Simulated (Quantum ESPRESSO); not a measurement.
**Ba2SO (invented, CuAu-ordered zincblende type): deformation potentials from strained cells**

What does a small strain do to the gap and valleys of Ba2SO (invented, CuAu-ordered zincblende type)? The cell was relaxed beforehand at this level; its volume lies 14.4 % under that of the starting entry.

Program: Quantum ESPRESSO 7.5. Level of theory: DFT PBE, scalar-relativistic, plane waves, GBRV ultrasoft pseudopotentials. Results are calculated unless marked as measured.

### 1. The starting structure

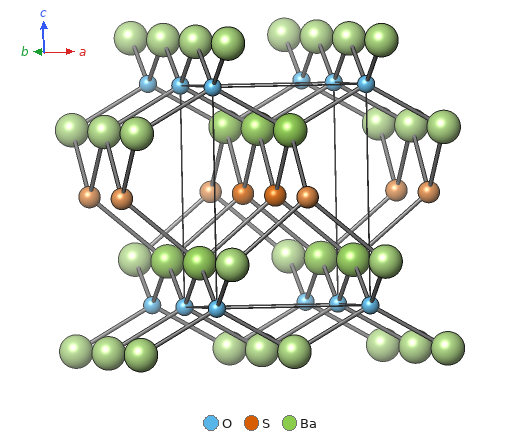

Start, viewed slightly off an axis; oxygen blue, sulfur orange, barium green. 1×2×1 cells are drawn. Some periodic images of atoms are drawn too.

### 2. Ground state

The self-consistent density of the unstrained cell, on which its band runs build.

File scf.in:

```
&control
   calculation = 'scf'
   prefix = 'x'
   outdir = './tmp'
   pseudo_dir = './pseudo'
   tprnfor = .true.
   tstress = .true.
/
&system
   ibrav = 0
   nat = 4
   ntyp = 3
   ecutwfc = 45.0
   ecutrho = 270.0
   occupations = 'fixed'
   nbnd = 18
/
&electrons
   conv_thr = 1.0d-12
   mixing_beta = 0.7
   electron_maxstep = 100
/
ATOMIC_SPECIES
 O      15.9990  O.upf
 S      32.0600  S.upf
 Ba    137.3270  Ba.upf
CELL_PARAMETERS angstrom
     4.584309580    0.000000000    0.000000000
     0.000000000    4.584309580    0.000000000
     0.000000000    0.000000000    6.472043862
ATOMIC_POSITIONS crystal
 O      0.000000000   0.000000000   0.000000000
 S      0.500000000   0.500000000   0.500000000
 Ba     0.000000000   0.500000000   0.201868694
 Ba     0.500000000   0.000000000   0.798131306
K_POINTS automatic
 6 6 4 0 0 0
```

On the command line:

```sh
> OMP_NUM_THREADS=1 mpirun -n 4 pw.x -nk 4 -in scf.in > scf.out
```

Log:

```text
Program PWSCF v.7.5

     This program is part of the open-source Quantum ESPRESSO suite
     for quantum simulation of materials; please cite
         "P. Giannozzi et al., J. Phys.:Condens. Matter 21 395502 (2009);
         "P. Giannozzi et al., J. Phys.:Condens. Matter 29 465901 (2017);
         "P. Giannozzi et al., J. Chem. Phys. 152 154105 (2020);
     in publications or presentations arising from this work. More details at

     Message from routine setup:
[...]
Computing stress (Cartesian axis) and pressure

     negative rho (up, down):  1.697E-01 0.000E+00
          total   stress  (Ry/bohr**3)                   (kbar)     P=        0.13
   0.00000085   0.00000000   0.00000000            0.13        0.00        0.00
   0.00000000   0.00000085   0.00000000            0.00        0.13        0.00
   0.00000000   0.00000000   0.00000100            0.00        0.00        0.15

     Writing all to output data dir ./tmp/x.save/ :
     XML data file, charge density, pseudopotentials, collected wavefunctions

   JOB DONE.
[key lines of the parts left out:]
!    total energy              =    -197.43380207 Ry
convergence has been achieved in  17 iterations
```

The job ended after 29 s (4 MPI ranks of Arm Neoverse V2, shared host; peak memory 0.21 GiB; 1.9 min of CPU time).

This step gave:

| Property | Result |
| --- | --- |
| free energy | -2686.2237 eV |
| energy per atom | -671.5559 eV |
| volume per atom | 34.00 Å³ |
| pressure | 0.01367 GPa |
| gap on the ground-state mesh | 2.146 eV |

At this level the gap is 2.15 eV on the k-mesh of the self-consistent run, which can miss the band edges.

### 3. Curvature at the band edges

Central differences along 13 directions give the curvature at each extremum. Two step lengths are used, which the caption names.

File bands.in:

```
&control
  verbosity = 'high'
   calculation = 'bands'
   prefix = 'x'
   outdir = './tmp'
   pseudo_dir = './pseudo'
/
&system
  nbnd = 26
   ibrav = 0
   nat = 4
   ntyp = 3
   ecutwfc = 45.0
   ecutrho = 270.0
   occupations = 'fixed'
/
&electrons
  diago_full_acc = .true.
  diago_thr_init = 1.0d-9
   conv_thr = 1.0d-12
   mixing_beta = 0.7
   electron_maxstep = 100
/
ATOMIC_SPECIES
 O      15.9990  O.upf
 S      32.0600  S.upf
 Ba    137.3270  Ba.upf
CELL_PARAMETERS angstrom
     4.584309580    0.000000000    0.000000000
     0.000000000    4.584309580    0.000000000
     0.000000000    0.000000000    6.472043862
ATOMIC_POSITIONS crystal
 O      0.000000000   0.000000000   0.000000000
 S      0.500000000   0.500000000   0.500000000
 Ba     0.000000000   0.500000000   0.201868694
 Ba     0.500000000   0.000000000   0.798131306
K_POINTS crystal
 159
   0.000000000  0.000000000  0.000000000 1
   0.005836924  0.000000000  0.000000000 1
   0.000000000  0.005836924  0.000000000 1
   0.000000000  0.000000000  0.008240462 1
   0.004127329  0.004127329  0.000000000 1
   0.004127329 -0.004127329  0.000000000 1
   0.004127329  0.000000000  0.005826887 1
   0.004127329  0.000000000 -0.005826887 1
      [... 151 more points cut here ...]
```

On the command line:

```sh
> OMP_NUM_THREADS=1 mpirun -n 4 pw.x -nk 4 -in bands.in > bands.out
```

Log:

```text
[banner, memory and clock lines left out]
Program PWSCF v.7.5

     Atomic positions and unit cell read from directory:
     ./tmp/x.save/

     Message from routine setup:
     using ibrav=0 with symmetry is DISCOURAGED, use correct ibrav instead

     G-vector sticks info

     bravais-lattice index     =            0
     lattice parameter (alat)  =       8.6631  a.u.
     unit-cell volume          =     917.8800 (a.u.)^3
     number of atoms/cell      =            4
     number of atomic types    =            3
     number of electrons       =        32.00
[...]
k = 0.0058 0.0000 0.0000 (  4665 PWs)   bands (ev):

[...]
11.9097  12.3913

          k = 0.0000 0.0058 0.0000 (  4665 PWs)   bands (ev):

[...]
11.9097  12.3912

          k = 0.0000 0.0000 0.0058 (  4679 PWs)   bands (ev):

[...]
11.9090  12.3919

     [... levels at further points cut ...]
          k = 0.0126-0.0126-0.0126 (  4675 PWs)   bands (ev):

[...]
-6.2432  -4.7359   3.3439   3.6633   3.7272   3.7311   4.5919   4.5930
     6.8067   8.0333   8.9199  10.1428  10.7232  10.7377  10.8882  11.6468
    11.9085  12.3840

     XML data file, pseudopotentials, collected wavefunctions
```

Run time: 70 s. Hardware: 4 MPI ranks; peak memory 0.16 GiB; 4.6 min of CPU time.

This step gave:

```
gap                             : 2.146 eV
least direct gap at the extrema : 2.204 eV
```

Principal masses from central differences at 0.008 and 0.03 1/Å; none where several bands meet, where no mass tensor could be fitted or where the gap at the point is too small for a parabola; 0.04 and 0.08 1/Å away from Γ, extrapolated to zero step, since the plane-wave count jumps with k. Band extrema:

| band | point | k1 | k2 | k3 | valleys in the zone | degeneracy | E - E_VBM (eV) | direct gap there (eV) | m1 (m_e) | m2 (m_e) | m3 (m_e) | DOS mass of one valley (m_e) | conductivity mass (m_e) | non-parabolicity (1/eV) |
| --- | --- | --- | --- | --- | --- | --- | --- | --- | --- | --- | --- | --- | --- | --- |
| conduction | Γ | 0 | 0 | 0 | 1 | 1 | 2.146 | 2.204 | 0.378 | 0.483 | 0.483 | 0.445 | 0.442 | - |
| valence | A | -0.5 | -0.5 | 0.5 | 1 | 1 | 0 | 3.339 | - | - | - | - | - | - |
| valence | Γ | 0 | 0 | 0 | 1 | 2 | -0.0581 | 2.204 | - | - | - | - | - | - |

The refined gap is 2.146 eV, within a few meV of the value on the ground-state mesh. Spin–orbit coupling is left out, and with these heavy atoms it can move the edges and change the masses.

### 4. Ground state of the strained cell: uniform, +1 %

Uniform scaling of the cell gives the volume potentials and the stiffness against it.

The cell differs from the one that the last finished run ended in (a 4.584 → 4.630 Å, b 4.584 → 4.630 Å, c 6.472 → 6.537 Å).

File relax.in:

```
&control
   calculation = 'relax'
   prefix = 'x'
   outdir = './tmp'
   pseudo_dir = './pseudo'
   tprnfor = .true.
   tstress = .true.
   forc_conv_thr = 1.5d-04
   etot_conv_thr = 1.0d-06
   nstep = 40
/
&system
   ibrav = 0
   nat = 4
   ntyp = 3
   ecutwfc = 45.0
   ecutrho = 270.0
   occupations = 'fixed'
   nbnd = 18
/
&electrons
   conv_thr = 1.0d-10
   mixing_beta = 0.7
   electron_maxstep = 100
/
&ions
/
ATOMIC_SPECIES
 O      15.9990  O.upf
 S      32.0600  S.upf
 Ba    137.3270  Ba.upf
CELL_PARAMETERS angstrom
     4.630152676    0.000000000    0.000000000
     0.000000000    4.630152676    0.000000000
     0.000000000    0.000000000    6.536764301
ATOMIC_POSITIONS crystal
 O      0.000000000   0.000000000   0.000000000
 S      0.500000000   0.500000000   0.500000000
 Ba     0.000000000   0.500000000   0.201868694
 Ba     0.500000000   0.000000000   0.798131306
K_POINTS automatic
 4 4 4 0 0 0
```

On the command line:

```sh
> OMP_NUM_THREADS=1 mpirun -n 4 pw.x -nk 4 -in relax.in > relax.out
```

Log:

```text
[banner, memory and clock lines left out]
Program PWSCF v.7.5

     Message from routine setup:
     using ibrav=0 with symmetry is DISCOURAGED, use correct ibrav instead

     G-vector sticks info

     bravais-lattice index     =            0
     lattice parameter (alat)  =       8.7497  a.u.
     unit-cell volume          =     945.6927 (a.u.)^3
     number of atoms/cell      =            4
     number of atomic types    =            3
     number of electrons       =        32.00
[...]
bfgs converged in   6 scf cycles and   5 bfgs steps
     (criteria: energy <  1.0E-06 Ry, force <  1.5E-04 Ry/Bohr)

     End of BFGS Geometry Optimization

     Final energy             =    -197.4328480056 Ry

     File ./tmp/x.bfgs deleted, as requested
Begin final coordinates

ATOMIC_POSITIONS (crystal)
[...]
Ba               0.0000000000        0.5000000000        0.2026571588
Ba               0.5000000000        0.0000000000        0.7973428412
End final coordinates

     XML data file, charge density, pseudopotentials, collected wavefunctions
[key lines of the parts left out:]
!    total energy              =    -197.43284801 Ry
convergence has been achieved in   7 iterations
```

Elapsed: 74 s, on 4 MPI ranks; peak memory 0.21 GiB; 4.9 min of CPU time.

Step by step:

| step | energy less that of the first step (eV) | largest force (eV/Å) |
| --- | --- | --- |
| 1 | 0.0000 | 0.0378 |
| 2 | -0.0001 | 0.0321 |
| 3 | -0.0001 | 0.0258 |
| 4 | -0.0002 | 0.0164 |
| 5 | -0.0002 | 0.0023 |
| 6 | -0.0002 | 0.0000 |

A gap read on the k-mesh alone can miss the band edges.

### 5. Strained cell: uniform, +1 %

The levels at the band extrema in this cell.

File bands.in:

```
&control
  verbosity = 'high'
   calculation = 'bands'
   prefix = 'x'
   outdir = './tmp'
   pseudo_dir = './pseudo'
/
&system
  nbnd = 23
   ibrav = 0
   nat = 4
   ntyp = 3
   ecutwfc = 45.0
   ecutrho = 270.0
   occupations = 'fixed'
/
&electrons
  diago_full_acc = .true.
  diago_thr_init = 1.0d-9
   conv_thr = 1.0d-10
   mixing_beta = 0.7
   electron_maxstep = 100
/
ATOMIC_SPECIES
 O      15.9990  O.upf
 S      32.0600  S.upf
 Ba    137.3270  Ba.upf
CELL_PARAMETERS angstrom
     4.630152676    0.000000000    0.000000000
     0.000000000    4.630152676    0.000000000
     0.000000000    0.000000000    6.536764301
ATOMIC_POSITIONS crystal
 O      0.000000000   0.000000000   0.000000000
 S      0.500000000   0.500000000   0.500000000
 Ba     0.000000000   0.500000000   0.202657159
 Ba     0.500000000   0.000000000   0.797342841
K_POINTS crystal
 2
   0.000000000  0.000000000  0.000000000 1
   0.500000000  0.500000000  0.500000000 1
```

On the command line:

```sh
> OMP_NUM_THREADS=1 mpirun -n 4 pw.x -nk 4 -in bands.in > bands.out
```

Log:

```text
[banner, memory and clock lines left out]
Program PWSCF v.7.5

     Atomic positions and unit cell read from directory:
     ./tmp/x.save/

     Message from routine setup:
     using ibrav=0 with symmetry is DISCOURAGED, use correct ibrav instead

     Message from routine divide_et_impera:
     suboptimal parallelization: some nodes have no k-points

     G-vector sticks info

     bravais-lattice index     =            0
     lattice parameter (alat)  =       8.7497  a.u.
     unit-cell volume          =     945.6927 (a.u.)^3
     number of atoms/cell      =            4
[...]
ethr =  1.00E-09,  avg # of iterations = 28.0

     End of band structure calculation

          k = 0.0000 0.0000 0.0000 (  4871 PWs)   bands (ev):

   -21.5748 -21.4891 -10.5217  -7.1907  -6.9328  -6.9328  -6.6647  -6.5775
    -6.5775  -5.0351   3.1533   3.4845   3.5404   3.5404   4.3449   4.3449
     6.5043   7.7681   8.6364   9.8477  10.4067  10.4067  10.5472

          k = 0.5000 0.5000 0.3542 (  4800 PWs)   bands (ev):

   -21.5035 -21.5035 -10.8704  -7.5421  -7.2108  -6.8611  -6.8611  -6.6610
    -5.9249  -4.8025   3.6363   3.6363   3.7619   3.7619   3.9992   4.4245
     7.6847   8.1877   8.2813   8.2813  10.5439  10.8752  10.8752

     XML data file, pseudopotentials, collected wavefunctions
```

Elapsed: 2.5 s, on 4 MPI ranks; peak memory 0.16 GiB; 9.5 s of CPU time.

From the highest filled level of the list; bands 1 to 16 are filled. Levels at the listed points:

| k1 | k2 | k3 | band 14 (eV) | band 15 (eV) | band 16 (eV) | band 17 (eV) | band 18 (eV) | band 19 (eV) |
| --- | --- | --- | --- | --- | --- | --- | --- | --- |
| 0 | 0 | 0 | -0.8841 | -0.0796 | -0.0796 | 2.08 | 3.344 | 4.212 |
| 0.5 | 0.5 | 0.5 | -0.6626 | -0.4253 | 0 | 3.26 | 3.763 | 3.857 |

### 6. Ground state of the strained cell: uniform, -1 %

The same strain reversed: the difference of the two runs gives the linear term.

The cell differs from the one that the last finished run ended in (a 4.630 → 4.538 Å, b 4.630 → 4.538 Å, c 6.537 → 6.407 Å).

relax.in: that of step 4 with these lines changed.

```diff
@@ -32,5 +32,5 @@
 CELL_PARAMETERS angstrom
-     4.630152676    0.000000000    0.000000000
-     0.000000000    4.630152676    0.000000000
-     0.000000000    0.000000000    6.536764301
+     4.538466484    0.000000000    0.000000000
+     0.000000000    4.538466484    0.000000000
+     0.000000000    0.000000000    6.407323423
 ATOMIC_POSITIONS crystal
```

On the command line:

```sh
> OMP_NUM_THREADS=1 mpirun -n 4 pw.x -nk 4 -in relax.in > relax.out
```

Log:

```text
[banner, memory and clock lines left out]
Program PWSCF v.7.5

     Message from routine setup:
     using ibrav=0 with symmetry is DISCOURAGED, use correct ibrav instead

     G-vector sticks info

     bravais-lattice index     =            0
     lattice parameter (alat)  =       8.5765  a.u.
     unit-cell volume          =     890.6181 (a.u.)^3
     number of atoms/cell      =            4
     number of atomic types    =            3
     number of electrons       =        32.00
[...]
bfgs converged in   6 scf cycles and   5 bfgs steps
     (criteria: energy <  1.0E-06 Ry, force <  1.5E-04 Ry/Bohr)

     End of BFGS Geometry Optimization

     Final energy             =    -197.4326271591 Ry

     File ./tmp/x.bfgs deleted, as requested
Begin final coordinates

ATOMIC_POSITIONS (crystal)
[...]
Ba               0.0000000000        0.5000000000        0.2012539935
Ba               0.5000000000        0.0000000000        0.7987460065
End final coordinates

     XML data file, charge density, pseudopotentials, collected wavefunctions
[key lines of the parts left out:]
!    total energy              =    -197.43262716 Ry
convergence has been achieved in   3 iterations
```

Elapsed: 66 s, on 4 MPI ranks; peak memory 0.21 GiB.

No atom moved by 0.005 Å in the relaxation.

### 7. Strained cell: uniform, -1 %

bands.in: that of step 5 with these lines changed.

```diff
@@ -28,5 +28,5 @@
 CELL_PARAMETERS angstrom
-     4.630152676    0.000000000    0.000000000
-     0.000000000    4.630152676    0.000000000
-     0.000000000    0.000000000    6.536764301
+     4.538466484    0.000000000    0.000000000
+     0.000000000    4.538466484    0.000000000
+     0.000000000    0.000000000    6.407323423
 ATOMIC_POSITIONS crystal
@@ -34,4 +34,4 @@
  S      0.500000000   0.500000000   0.500000000
- Ba     0.000000000   0.500000000   0.202657159
- Ba     0.500000000   0.000000000   0.797342841
+ Ba     0.000000000   0.500000000   0.201253994
+ Ba     0.500000000   0.000000000   0.798746006
 K_POINTS crystal
```

On the command line:

```sh
> OMP_NUM_THREADS=1 mpirun -n 4 pw.x -nk 4 -in bands.in > bands.out
```

Log:

```text
[banner, memory and clock lines left out]
Program PWSCF v.7.5

     Atomic positions and unit cell read from directory:
     ./tmp/x.save/

     Message from routine setup:
     using ibrav=0 with symmetry is DISCOURAGED, use correct ibrav instead

     Message from routine divide_et_impera:
     suboptimal parallelization: some nodes have no k-points

     G-vector sticks info

     bravais-lattice index     =            0
     lattice parameter (alat)  =       8.5765  a.u.
     unit-cell volume          =     890.6181 (a.u.)^3
     number of atoms/cell      =            4
[...]
ethr =  1.00E-09,  avg # of iterations = 28.0

     End of band structure calculation

          k = 0.0000 0.0000 0.0000 (  4501 PWs)   bands (ev):

   -20.9117 -20.7949 -10.1900  -6.6827  -6.3058  -6.3058  -5.9888  -5.9018
    -5.9018  -4.4200   3.5387   3.8549   3.9247   3.9247   4.8573   4.8573
     7.1089   8.3041   9.2125  10.4754  11.0513  11.0513  11.2574

          k = 0.5000 0.5000 0.3542 (  4536 PWs)   bands (ev):

   -20.8142 -20.8142 -10.6086  -7.0682  -6.6359  -6.2332  -6.2332  -6.0163
    -5.1317  -4.1545   4.0412   4.0412   4.2257   4.2257   4.4904   4.8931
     8.3144   8.7217   8.8166   8.8166  11.2412  11.6179  11.6179

     XML data file, pseudopotentials, collected wavefunctions
```

It took 2.4 s on 4 MPI ranks; peak memory 0.15 GiB; 9.1 s of CPU time.

From the highest filled level of the list; bands 1 to 16 are filled. Levels at the listed points:

| k1 | k2 | k3 | band 14 (eV) | band 15 (eV) | band 16 (eV) | band 17 (eV) | band 18 (eV) | band 19 (eV) |
| --- | --- | --- | --- | --- | --- | --- | --- | --- |
| 0 | 0 | 0 | -0.9684 | -0.0357 | -0.0357 | 2.216 | 3.411 | 4.319 |
| 0.5 | 0.5 | 0.5 | -0.6673 | -0.4026 | 0 | 3.421 | 3.829 | 3.924 |

### 8. Ground state of the strained cell: along x, +1 %

A stretch along x gives the potentials and stresses for that axis.

The cell differs from the one that the last finished run ended in (a 4.538 → 4.630 Å, b 4.538 → 4.584 Å, c 6.407 → 6.472 Å).

relax.in: that of step 6 with these lines changed.

```diff
@@ -32,5 +32,5 @@
 CELL_PARAMETERS angstrom
-     4.538466484    0.000000000    0.000000000
-     0.000000000    4.538466484    0.000000000
-     0.000000000    0.000000000    6.407323423
+     4.630152676    0.000000000    0.000000000
+     0.000000000    4.584309580    0.000000000
+     0.000000000    0.000000000    6.472043862
 ATOMIC_POSITIONS crystal
```

On the command line:

```sh
> OMP_NUM_THREADS=1 mpirun -n 4 pw.x -nk 4 -in relax.in > relax.out
```

Log:

```text
[banner, memory and clock lines left out]
Program PWSCF v.7.5

     Message from routine setup:
     using ibrav=0 with symmetry is DISCOURAGED, use correct ibrav instead

     G-vector sticks info

     bravais-lattice index     =            0
     lattice parameter (alat)  =       8.7497  a.u.
     unit-cell volume          =     927.0588 (a.u.)^3
     number of atoms/cell      =            4
     number of atomic types    =            3
     number of electrons       =        32.00
[...]
bfgs converged in   6 scf cycles and   5 bfgs steps
     (criteria: energy <  1.0E-06 Ry, force <  1.5E-04 Ry/Bohr)

     End of BFGS Geometry Optimization

     Final energy             =    -197.4336381222 Ry

     File ./tmp/x.bfgs deleted, as requested
Begin final coordinates

ATOMIC_POSITIONS (crystal)
[...]
Ba               0.0000000000        0.5000000000        0.2026204153
Ba               0.5000000000        0.0000000000        0.7989107696
End final coordinates

     XML data file, charge density, pseudopotentials, collected wavefunctions
[key lines of the parts left out:]
!    total energy              =    -197.43363812 Ry
convergence has been achieved in   9 iterations
```

Elapsed: 93 s, on 4 MPI ranks; peak memory 0.22 GiB.

Step by step:

| step | energy less that of the first step (eV) | largest force (eV/Å) |
| --- | --- | --- |
| 1 | 0.0000 | 0.0452 |
| 2 | -0.0001 | 0.0383 |
| 3 | -0.0002 | 0.0306 |
| 4 | -0.0003 | 0.0192 |
| 5 | -0.0004 | 0.0042 |
| 6 | -0.0004 | 0.0021 |

From the first step to the last the energy fell by 0.000 eV, and the largest move was 0.006 Å (S2).

(Continued in part 2 of 2.)

[Launcher and loader lines and one remark on files are left out of these logs.]

[Logs are printed without paths, hosts, clocks, repeated set-up lines and the standing remarks that a program may print on its own settings, such as how far it seeks lower states.]

[Hosts, paths, dates, database ids (printed as entryN), source tags and the programs' standing remarks are cut or masked in the printed files.]
